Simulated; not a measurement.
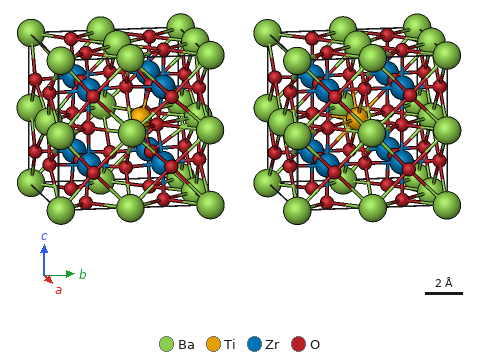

Two geometries of a defect cell of composition Ba7TiZr8O24 (cell charge +1), drawn at one scale. One is the start of a relaxation, the other its converged end. The picture is a ball-and-stick view of the cell of the calculation (origin shifted), seen slightly off an axis.

All numbers below come from an electronic-structure code, DFT, PBEsol, PAW, plane waves. Set-up: plane-wave cutoff 420 eV; k-point mesh 1 × 1 × 1; mesh shifted by (0.25, 0.25, 0.25); collinear spin; atoms relaxed in a fixed cell; force threshold 0.03 eV/Å; at most 80 steps.

Which one is relaxed?

Answer. The left one is the relaxed one. The Ti atom moves most: 1.23 Å along +b. By element the largest moves are Ti 1.23 Å, O 0.39 Å, Ba 0.31 Å, Zr 0.08 Å. The cell stays as it was. Among the contacts that change: O–Ti 2.954 → 3.998 Å, O–Ti 2.970 → 4.012 Å, O–Ti 2.953 → 1.943 Å, O–Ti 3.020 → 4.014 Å. Bond angles that change, for instance: Zr–O–Zr 179.4° → 159.1°, Zr–O–Zr 178.5° → 158.7°, Zr–O–Zr 178.8° → 159.8°. Over 13 geometry steps the energy falls by 4.799 eV per cell of the calculation. Largest force component: 1.3 eV/Å at the start, 0.029 eV/Å at the end.

Limits of the set-up: the periodic images lie only 8.4 Å apart, so the values are limited by the cell's size; the cell is charged, on a uniform background, and energies carry no finite-size correction.

Run time: the PBEsol relaxation behind this (40 atoms in its input) took 14 s of wall time on one NVIDIA GB200 GPU, with 8 threads of Arm Neoverse V2. Launch command: `dft run in.yaml --threads 8 --pin off --max-ram 118750MiB --runs-dir r --events-out ev --progress --plain --backend cuda --devices 0, --max-vram 170GiB`. The host was shared, so the time is rough. The program was a development build.
